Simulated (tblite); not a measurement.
## C₅H₈FNSi: geometry relaxation (part 1 of 2)

C₅H₈FNSi, computed with GFN2-xTB geometry optimisation, gas phase (tblite 0.8.0).

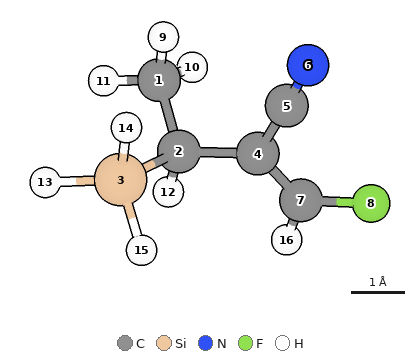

*The input geometry (ball-and-stick view, seen at a tilt; atoms are numbered from 1 in the order of the input).*

Bond lengths as drawn: C–C 1.34 to 1.53 Å, C–F 1.35 Å, C–H 1.07 to 1.11 Å, C–N 1.15 Å, C–Si 1.91 Å and H–Si 1.47 to 1.49 Å.

## Input file
```
{"job": {"kind": "relax", "xc": "GFN2-xTB", "basis": "xTB"}, "charge": 0, "multiplicity": 1}
C     -0.593800     0.958600    -1.334400
C     -0.365000    -0.207200    -0.379900
Si    -1.678800    -0.350900     1.002900
C      1.063200    -0.180100     0.166700
C      1.518700     0.928200     0.950200
N      1.848800     1.851400     1.559000
C      1.914300    -1.190100    -0.074800
F      3.185900    -1.195700     0.390500
H     -0.573600     1.926100    -0.817900
H      0.152700     0.980200    -2.119500
H     -1.583800     0.872200    -1.822000
H     -0.493300    -1.132000    -0.960200
H     -3.029000    -0.498400     0.379600
H     -1.671900     0.870200     1.842200
H     -1.409900    -1.535400     1.834500
H      1.708000    -2.088100    -0.628300
```

The first line tells a small driver script what to run in tblite; the rest is the geometry in Å.

Command:
```bash
OMP_NUM_THREADS=1 python <driver script> task.json out
```

## What the program printed
```
step      E/eV     max force
  0    -655.71324    1.106
  1    -655.73957    2.406
  2    -655.75232    1.322
  3    -655.77492    0.411
  4    -655.78361    0.326
  5    -655.79367    0.375
  6    -655.79807    0.201
  7    -655.80094    0.149
  8    -655.80364    0.191
  9    -655.80630    0.186
 10    -655.80844    0.120
 11    -655.81032    0.107
 12    -655.81220    0.147
 13    -655.81410    0.175
 14    -655.81592    0.133
 15    -655.81759    0.104
 16    -655.81907    0.109
 17    -655.82033    0.114
 18    -655.82139    0.091
 19    -655.82232    0.070
 20    -655.82325    0.072
 21    -655.82423    0.090
 22    -655.82521    0.086
 23    -655.82610    0.076
 24    -655.82682    0.074
 25    -655.82732    0.057
 26    -655.82766    0.052
 27    -655.82790    0.040
 28    -655.82807    0.031
 29    -655.82819    0.032
 30    -655.82827    0.026
 31    -655.82835    0.020
 32    -655.82843    0.024
 33    -655.82852    0.035
 34    -655.82862    0.040
 35    -655.82875    0.033
 36    -655.82891    0.031
 37    -655.82910    0.037
 38    -655.82926    0.035
 39    -655.82938    0.022
 40    -655.82946    0.024
 41    -655.82955    0.029
 42    -655.82961    0.028
 43    -655.82966    0.018
 44    -655.82969    0.015
 45    -655.82972    0.026
 46    -655.82978    0.031
 47    -655.82984    0.026
 48    -655.82992    0.025
 49    -655.83002    0.028
 50    -655.83013    0.037
 51    -655.83026    0.038
 52    -655.83035    0.023
 53    -655.83039    0.014
 54    -655.83042    0.017
 55    -655.83046    0.021
 56    -655.83050    0.021
 57    -655.83054    0.013
 58    -655.83057    0.012
 59    -655.83059    0.015
 60    -655.83063    0.020
 61    -655.83067    0.018
 62    -655.83070    0.015
 63    -655.83073    0.013
 64    -655.83075    0.018
 65    -655.83081    0.027
 66    -655.83088    0.033
 67    -655.83096    0.026
 68    -655.83102    0.014
 69    -655.83105    0.019
 70    -655.83109    0.020
 71    -655.83115    0.027
 72    -655.83122    0.026
 73    -655.83128    0.019
 74    -655.83132    0.020
 75    -655.83136    0.017
 76    -655.83141    0.023
 77    -655.83147    0.022
 78    -655.83151    0.017
 79    -655.83154    0.014
 80    -655.83157    0.013
 81    -655.83160    0.015
 82    -655.83162    0.009
```

## Trajectory as extended XYZ (Å, eV, eV/Å), 30 of the 83 frames kept, from step=0 to step=82
```
16
Properties=species:S:1:pos:R:3:forces:R:3 step=0 energy=-655.71324
C    -0.5938    0.9586   -1.3344   -0.6870   0.4040  -0.0150
C    -0.3650   -0.2072   -0.3799    0.5820  -0.1620   0.1410
Si   -1.6788   -0.3509    1.0029   -0.5950   0.3600   0.4610
C     1.0632   -0.1801    0.1667   -0.0840  -0.2280  -0.0460
C     1.5187    0.9282    0.9502   -0.2410   0.4810   0.0290
N     1.8488    1.8514    1.5590   -0.2830  -0.9170  -0.5500
C     1.9143   -1.1901   -0.0748    0.2620   0.4840   0.3780
F     3.1859   -1.1957    0.3905   -0.4820   0.0390  -0.1170
H    -0.5736    1.9261   -0.8179    0.0650  -0.2700  -0.0430
H     0.1527    0.9802   -2.1195    0.1690  -0.0280  -0.0940
H    -1.5838    0.8722   -1.8220    0.4630  -0.0220   0.2960
H    -0.4933   -1.1320   -0.9602    0.3430   0.0450  -0.0160
H    -3.0290   -0.4984    0.3796    0.5220   0.0470   0.1080
H    -1.6719    0.8702    1.8422    0.0540  -0.2890  -0.2330
H    -1.4099   -1.5354    1.8345    0.0650   0.1210  -0.1680
H     1.7080   -2.0881   -0.6283   -0.1550  -0.0650  -0.1310
16
Properties=species:S:1:pos:R:3:forces:R:3 step=3 energy=-655.77492
C    -0.6033    0.9658   -1.3337    0.1640  -0.1160   0.1010
C    -0.3514   -0.2103   -0.3747   -0.1600   0.0140   0.0390
Si   -1.6952   -0.3400    1.0170    0.1220   0.0100  -0.0150
C     1.0584   -0.1836    0.1666   -0.0530  -0.1700  -0.0840
C     1.4998    0.9262    0.9366   -0.1810   0.2010  -0.0210
N     1.8443    1.8345    1.5500   -0.1310  -0.3290  -0.2080
C     1.9182   -1.1830   -0.0686   -0.1470   0.0460  -0.0100
F     3.1747   -1.1931    0.3898    0.0180   0.0550   0.0770
H    -0.5714    1.9202   -0.8168    0.0340   0.0280   0.0880
H     0.1547    0.9798   -2.1192   -0.0180   0.0090   0.0480
H    -1.5743    0.8703   -1.8133   -0.0280  -0.0530   0.0800
H    -0.4776   -1.1303   -0.9607    0.2620   0.0170   0.0060
H    -3.0099   -0.4964    0.3825    0.1340   0.0250  -0.0420
H    -1.6697    0.8626    1.8354    0.0340   0.0910   0.0370
H    -1.4073   -1.5299    1.8275    0.0450   0.0700  -0.0850
H     1.7024   -2.0837   -0.6298   -0.0970   0.1000  -0.0100
16
Properties=species:S:1:pos:R:3:forces:R:3 step=6 energy=-655.79807
C    -0.5951    0.9608   -1.3234   -0.1340   0.0730  -0.0050
C    -0.3587   -0.2137   -0.3705    0.0630  -0.0930  -0.0980
Si   -1.6876   -0.3329    1.0208    0.0830   0.0520  -0.0240
C     1.0449   -0.1933    0.1612   -0.0920   0.0840   0.0330
C     1.4667    0.9255    0.9162   -0.0420  -0.1150  -0.0420
N     1.8347    1.8138    1.5372   -0.0230   0.1860   0.0720
C     1.9111   -1.1812   -0.0676    0.0730  -0.0520   0.0150
F     3.1688   -1.1856    0.3970   -0.1110   0.0370   0.0010
H    -0.5662    1.9186   -0.8067    0.0410  -0.0520   0.0600
H     0.1550    0.9799   -2.1138    0.0420  -0.0180   0.0350
H    -1.5714    0.8639   -1.7997    0.0450  -0.0010   0.0820
H    -0.4453   -1.1298   -0.9614   -0.0150  -0.1020  -0.0640
H    -2.9893   -0.4927    0.3776   -0.0120   0.0240  -0.0810
H    -1.6644    0.8706    1.8373    0.0440   0.0900   0.0360
H    -1.4002   -1.5220    1.8169    0.0750  -0.0480   0.0300
H     1.6894   -2.0731   -0.6325   -0.0360  -0.0640  -0.0500
16
Properties=species:S:1:pos:R:3:forces:R:3 step=8 energy=-655.80364
C    -0.5975    0.9621   -1.3203    0.0800  -0.0470  -0.0080
C    -0.3587   -0.2198   -0.3758    0.0190  -0.0220  -0.0590
Si   -1.6799   -0.3281    1.0203   -0.0360   0.0100   0.0240
C     1.0384   -0.1950    0.1604    0.0340   0.0210   0.0110
C     1.4565    0.9250    0.9122    0.0760   0.1090   0.1370
N     1.8278    1.8139    1.5340   -0.1120  -0.0020  -0.0660
C     1.9085   -1.1814   -0.0668   -0.0670  -0.0710  -0.0520
F     3.1620   -1.1810    0.4001   -0.0210   0.0060   0.0210
H    -0.5620    1.9155   -0.7992    0.0210  -0.0230   0.0750
H     0.1569    0.9790   -2.1092   -0.0170   0.0080   0.0440
H    -1.5700    0.8620   -1.7912   -0.0920   0.0270  -0.0090
H    -0.4366   -1.1365   -0.9661   -0.0670  -0.0840  -0.0810
H    -2.9835   -0.4899    0.3708    0.0530   0.0380  -0.0300
H    -1.6598    0.8790    1.8401    0.0520   0.0070  -0.0270
H    -1.3931   -1.5222    1.8154    0.0590   0.0110   0.0050
H     1.6834   -2.0737   -0.6362    0.0170   0.0110   0.0150
16
Properties=species:S:1:pos:R:3:forces:R:3 step=11 energy=-655.81032
C    -0.5970    0.9590   -1.3168   -0.0100  -0.0410   0.0170
C    -0.3576   -0.2321   -0.3872   -0.0460  -0.0030   0.0750
Si   -1.6726   -0.3227    1.0210   -0.0020  -0.0440  -0.0050
C     1.0348   -0.1957    0.1600    0.0030  -0.0220  -0.0150
C     1.4497    0.9260    0.9169   -0.0270  -0.0300  -0.0260
N     1.8081    1.8259    1.5292   -0.0740   0.0280  -0.0120
C     1.8997   -1.1855   -0.0687    0.0280   0.0230   0.0230
F     3.1503   -1.1765    0.4061    0.0330  -0.0650   0.0120
H    -0.5542    1.9061   -0.7807    0.0020  -0.0700   0.0280
H     0.1588    0.9796   -2.1011   -0.0200   0.0330  -0.0440
H    -1.5762    0.8647   -1.7810    0.0090   0.0630  -0.0130
H    -0.4356   -1.1525   -0.9808   -0.0360   0.0780   0.0210
H    -2.9704   -0.4810    0.3585    0.0410   0.0350   0.0100
H    -1.6466    0.8897    1.8392    0.0520  -0.0590  -0.0730
H    -1.3767   -1.5198    1.8142    0.0220   0.0670  -0.0130
H     1.6780   -2.0761   -0.6404    0.0250   0.0060   0.0140
16
Properties=species:S:1:pos:R:3:forces:R:3 step=14 energy=-655.81592
C    -0.5974    0.9512   -1.3119   -0.0530   0.0770  -0.0060
C    -0.3611   -0.2421   -0.3878    0.0500   0.0350  -0.0460
Si   -1.6672   -0.3238    1.0208    0.0540   0.0010  -0.0530
C     1.0322   -0.1992    0.1587   -0.0140  -0.0290   0.0220
C     1.4396    0.9248    0.9180   -0.0860  -0.0440  -0.0920
N     1.7769    1.8385    1.5214   -0.0430   0.0230   0.0150
C     1.8972   -1.1880   -0.0675    0.0750  -0.0020   0.0350
F     3.1458   -1.1834    0.4134    0.0360  -0.0480   0.0090
H    -0.5468    1.8872   -0.7595    0.0030   0.0090   0.0110
H     0.1556    0.9848   -2.0998   -0.0370  -0.0110  -0.0090
H    -1.5806    0.8774   -1.7744    0.0510   0.0200   0.0100
H    -0.4415   -1.1553   -0.9901   -0.0070   0.0180   0.0550
H    -2.9540   -0.4676    0.3490   -0.0910   0.0000  -0.0120
H    -1.6260    0.8899    1.8267    0.0380   0.0260  -0.0020
H    -1.3583   -1.5090    1.8129    0.0130  -0.0560   0.0670
H     1.6780   -2.0767   -0.6412    0.0130  -0.0200  -0.0040
16
Properties=species:S:1:pos:R:3:forces:R:3 step=17 energy=-655.82033
C    -0.5996    0.9530   -1.3082    0.0620   0.0250   0.0040
C    -0.3590   -0.2449   -0.3930    0.0150  -0.0090  -0.0300
Si   -1.6585   -0.3261    1.0153   -0.0490  -0.0100   0.0320
C     1.0308   -0.2073    0.1587    0.0510  -0.0100  -0.0350
C     1.4216    0.9245    0.9108    0.0060   0.0740   0.0400
N     1.7426    1.8460    1.5128   -0.0650  -0.0470  -0.0400
C     1.9026   -1.1918   -0.0633   -0.0170  -0.0540  -0.0170
F     3.1489   -1.1961    0.4216    0.0180  -0.0040   0.0240
H    -0.5407    1.8762   -0.7403    0.0070   0.1140  -0.0040
H     0.1475    0.9886   -2.1008    0.0000   0.0160  -0.0090
H    -1.5809    0.8907   -1.7689   -0.0530  -0.0060   0.0070
H    -0.4469   -1.1556   -0.9912    0.0150  -0.0700  -0.0370
H    -2.9509   -0.4566    0.3416   -0.0130  -0.0140   0.0440
H    -1.6036    0.8924    1.8149    0.0210   0.0130  -0.0020
H    -1.3424   -1.5057    1.8197   -0.0230  -0.0080   0.0120
H     1.6809   -2.0784   -0.6411    0.0270  -0.0120   0.0120
16
Properties=species:S:1:pos:R:3:forces:R:3 step=20 energy=-655.82325
C    -0.5978    0.9597   -1.3052   -0.0240  -0.0210   0.0130
C    -0.3554   -0.2486   -0.4001   -0.0330  -0.0250   0.0310
Si   -1.6569   -0.3287    1.0147    0.0260   0.0030   0.0060
C     1.0352   -0.2131    0.1539   -0.0160   0.0110  -0.0350
C     1.4088    0.9257    0.9057    0.0240  -0.0610  -0.0260
N     1.7136    1.8520    1.5070   -0.0350   0.0450   0.0170
C     1.9069   -1.1995   -0.0606    0.0010   0.0140   0.0080
F     3.1524   -1.2054    0.4296   -0.0260   0.0040   0.0120
H    -0.5357    1.8832   -0.7311    0.0120  -0.0160  -0.0690
H     0.1429    0.9939   -2.1034    0.0110   0.0450  -0.0010
H    -1.5843    0.8990   -1.7625    0.0310   0.0140   0.0530
H    -0.4482   -1.1634   -0.9962    0.0300   0.0390  -0.0350
H    -2.9530   -0.4522    0.3436    0.0180  -0.0200   0.0610
H    -1.5865    0.8957    1.8074    0.0030  -0.0180  -0.0120
H    -1.3365   -1.5054    1.8264   -0.0440   0.0280  -0.0250
H     1.6868   -2.0840   -0.6404    0.0220  -0.0430   0.0010
16
Properties=species:S:1:pos:R:3:forces:R:3 step=23 energy=-655.82610
C    -0.5961    0.9629   -1.3007   -0.0110  -0.0020  -0.0240
C    -0.3550   -0.2544   -0.4043    0.0470   0.0480  -0.0360
Si   -1.6522   -0.3303    1.0152    0.0560   0.0250  -0.0410
C     1.0384   -0.2182    0.1444   -0.0140  -0.0180   0.0450
C     1.4003    0.9229    0.8990    0.0160  -0.0030  -0.0110
N     1.6758    1.8592    1.5000   -0.0210  -0.0210  -0.0130
C     1.9099   -1.2075   -0.0585   -0.0050   0.0000  -0.0160
F     3.1523   -1.2137    0.4405   -0.0300   0.0230   0.0080
H    -0.5284    1.8895   -0.7317    0.0170  -0.0600   0.0010
H     0.1389    1.0059   -2.1054   -0.0110  -0.0120   0.0190
H    -1.5857    0.9093   -1.7484   -0.0090   0.0000   0.0060
H    -0.4443   -1.1655   -1.0076   -0.0010   0.0670  -0.0160
H    -2.9521   -0.4512    0.3566   -0.0170  -0.0200   0.0300
H    -1.5682    0.8967    1.7980   -0.0020   0.0200   0.0190
H    -1.3379   -1.5016    1.8297   -0.0190  -0.0340   0.0130
H     1.6969   -2.0950   -0.6382    0.0060  -0.0110   0.0180
16
Properties=species:S:1:pos:R:3:forces:R:3 step=25 energy=-655.82732
C    -0.5960    0.9636   -1.3003    0.0190   0.0150  -0.0250
C    -0.3526   -0.2540   -0.4079    0.0210   0.0270  -0.0220
Si   -1.6461   -0.3293    1.0129   -0.0020   0.0030   0.0040
C     1.0387   -0.2216    0.1428    0.0150  -0.0150   0.0180
C     1.3979    0.9207    0.8952    0.0030   0.0360   0.0260
N     1.6584    1.8613    1.4964   -0.0040  -0.0330  -0.0220
C     1.9104   -1.2106   -0.0587   -0.0070  -0.0200  -0.0120
F     3.1499   -1.2153    0.4460    0.0020   0.0220   0.0160
H    -0.5240    1.8879   -0.7323    0.0130   0.0030   0.0550
H     0.1368    1.0105   -2.1051    0.0020  -0.0310  -0.0250
H    -1.5870    0.9135   -1.7416   -0.0470  -0.0110  -0.0300
H    -0.4420   -1.1613   -1.0141   -0.0100   0.0200  -0.0290
H    -2.9522   -0.4524    0.3647    0.0050  -0.0120   0.0220
H    -1.5607    0.8983    1.7954    0.0020   0.0120   0.0110
H    -1.3403   -1.5017    1.8312   -0.0060  -0.0160  -0.0040
H     1.7014   -2.1007   -0.6361   -0.0060   0.0000   0.0160
16
Properties=species:S:1:pos:R:3:forces:R:3 step=28 energy=-655.82807
C    -0.5958    0.9661   -1.3021   -0.0070   0.0080   0.0050
C    -0.3501   -0.2523   -0.4118   -0.0270  -0.0130   0.0060
Si   -1.6423   -0.3286    1.0122   -0.0030  -0.0030   0.0150
C     1.0398   -0.2244    0.1427   -0.0070   0.0100  -0.0240
C     1.3959    0.9198    0.8940   -0.0110  -0.0210  -0.0040
N     1.6482    1.8628    1.4940    0.0180   0.0180   0.0110
C     1.9110   -1.2137   -0.0587    0.0060   0.0080   0.0220
F     3.1487   -1.2145    0.4510    0.0080   0.0010   0.0090
H    -0.5200    1.8868   -0.7274    0.0050   0.0030   0.0050
H     0.1357    1.0104   -2.1083   -0.0110  -0.0060  -0.0240
H    -1.5906    0.9156   -1.7399    0.0230   0.0070  -0.0040
H    -0.4420   -1.1569   -1.0213   -0.0020   0.0020  -0.0180
H    -2.9519   -0.4542    0.3717    0.0070  -0.0050   0.0100
H    -1.5557    0.9002    1.7946    0.0030  -0.0060   0.0000
H    -1.3421   -1.5030    1.8315    0.0040   0.0030  -0.0160
H     1.7036   -2.1052   -0.6336   -0.0050  -0.0050   0.0070
16
Properties=species:S:1:pos:R:3:forces:R:3 step=31 energy=-655.82835
C    -0.5956    0.9677   -1.3026    0.0020  -0.0080   0.0020
C    -0.3514   -0.2522   -0.4129    0.0100  -0.0010  -0.0110
Si   -1.6416   -0.3287    1.0135    0.0060   0.0000  -0.0100
C     1.0396   -0.2243    0.1405   -0.0060   0.0020   0.0060
C     1.3947    0.9191    0.8940   -0.0030   0.0070  -0.0060
N     1.6472    1.8627    1.4934    0.0090  -0.0110   0.0000
C     1.9114   -1.2142   -0.0566   -0.0080   0.0040   0.0050
F     3.1490   -1.2136    0.4537   -0.0100   0.0020   0.0040
H    -0.5180    1.8873   -0.7258    0.0060  -0.0030  -0.0180
H     0.1336    1.0094   -2.1120   -0.0130   0.0040   0.0090
H    -1.5899    0.9171   -1.7403    0.0020   0.0170   0.0020
H    -0.4423   -1.1547   -1.0258   -0.0100  -0.0050  -0.0030
H    -2.9515   -0.4560    0.3762   -0.0100  -0.0020   0.0000
H    -1.5541    0.9000    1.7948    0.0050   0.0000   0.0060
H    -1.3427   -1.5040    1.8298    0.0150  -0.0130   0.0000
H     1.7040   -2.1067   -0.6311    0.0050   0.0070   0.0160
16
Properties=species:S:1:pos:R:3:forces:R:3 step=34 energy=-655.82862
C    -0.5955    0.9680   -1.3027   -0.0010   0.0040  -0.0160
C    -0.3522   -0.2531   -0.4160   -0.0020   0.0040   0.0010
Si   -1.6397   -0.3291    1.0132   -0.0080  -0.0120  -0.0010
C     1.0378   -0.2239    0.1389    0.0000  -0.0070   0.0120
C     1.3925    0.9193    0.8927    0.0040   0.0210  -0.0030
N     1.6478    1.8616    1.4930    0.0050  -0.0120  -0.0020
C     1.9104   -1.2139   -0.0532   -0.0040  -0.0050  -0.0060
F     3.1475   -1.2122    0.4578   -0.0050   0.0080   0.0130
H    -0.5145    1.8870   -0.7265    0.0100   0.0110  -0.0030
H     0.1296    1.0090   -2.1147    0.0220   0.0040  -0.0040
H    -1.5891    0.9221   -1.7402   -0.0390   0.0070   0.0040
H    -0.4444   -1.1538   -1.0314    0.0000  -0.0080   0.0100
H    -2.9522   -0.4578    0.3802    0.0010   0.0030   0.0020
H    -1.5509    0.8997    1.7959    0.0060  -0.0160  -0.0050
H    -1.3396   -1.5068    1.8274    0.0140   0.0030  -0.0070
H     1.7048   -2.1073   -0.6258   -0.0020  -0.0070   0.0050
16
Properties=species:S:1:pos:R:3:forces:R:3 step=37 energy=-655.82910
C    -0.5965    0.9700   -1.3058   -0.0190   0.0210  -0.0090
C    -0.3539   -0.2541   -0.4221   -0.0270   0.0140   0.0080
Si   -1.6370   -0.3323    1.0119   -0.0020  -0.0080   0.0010
C     1.0342   -0.2242    0.1378   -0.0100   0.0070  -0.0230
C     1.3883    0.9215    0.8885    0.0020  -0.0360  -0.0100
N     1.6488    1.8596    1.4925    0.0080   0.0330   0.0110
C     1.9082   -1.2140   -0.0475    0.0060   0.0020   0.0070
F     3.1434   -1.2087    0.4685   -0.0030   0.0080   0.0150
H    -0.5056    1.8881   -0.7290    0.0020  -0.0010   0.0030
H     0.1259    1.0097   -2.1203    0.0120  -0.0060  -0.0140
H    -1.5943    0.9338   -1.7381    0.0080  -0.0070   0.0180
H    -0.4488   -1.1539   -1.0394    0.0190   0.0100   0.0260
H    -2.9538   -0.4601    0.3881    0.0020   0.0030  -0.0020
H    -1.5425    0.8956    1.7964    0.0030  -0.0250  -0.0100
H    -1.3303   -1.5116    1.8221    0.0090   0.0100  -0.0100
H     1.7063   -2.1107   -0.6150   -0.0110  -0.0230  -0.0110
16
Properties=species:S:1:pos:R:3:forces:R:3 step=40 energy=-655.82946
C    -0.5977    0.9728   -1.3093    0.0120  -0.0030   0.0100
C    -0.3573   -0.2520   -0.4251    0.0180   0.0100  -0.0010
Si   -1.6363   -0.3355    1.0110   -0.0010   0.0000  -0.0090
C     1.0310   -0.2233    0.1353    0.0100   0.0080  -0.0060
C     1.3874    0.9220    0.8861    0.0130   0.0050   0.0140
N     1.6527    1.8579    1.4921   -0.0090  -0.0080  -0.0200
C     1.9060   -1.2140   -0.0436   -0.0160  -0.0060  -0.0030
F     3.1397   -1.2044    0.4770   -0.0180   0.0000   0.0030
H    -0.4997    1.8898   -0.7318   -0.0030   0.0050   0.0020
H     0.1246    1.0090   -2.1253   -0.0230  -0.0080   0.0000
H    -1.5978    0.9404   -1.7357    0.0100  -0.0030   0.0000
H    -0.4494   -1.1525   -1.0411    0.0040   0.0050   0.0070
H    -2.9553   -0.4620    0.3934   -0.0090   0.0000  -0.0090
H    -1.5381    0.8896    1.7968    0.0010   0.0000   0.0070
H    -1.3233   -1.5146    1.8170    0.0100  -0.0090   0.0010
H     1.7059   -2.1142   -0.6080    0.0010   0.0040   0.0050
```

Cost: the GFN2-xTB geometry optimisation behind this (16 atoms in its input) took 0.54 s of wall time on one thread of Arm Neoverse V1, with a peak memory of 0.18 GiB. The host was shared with other jobs, which can slow a run.
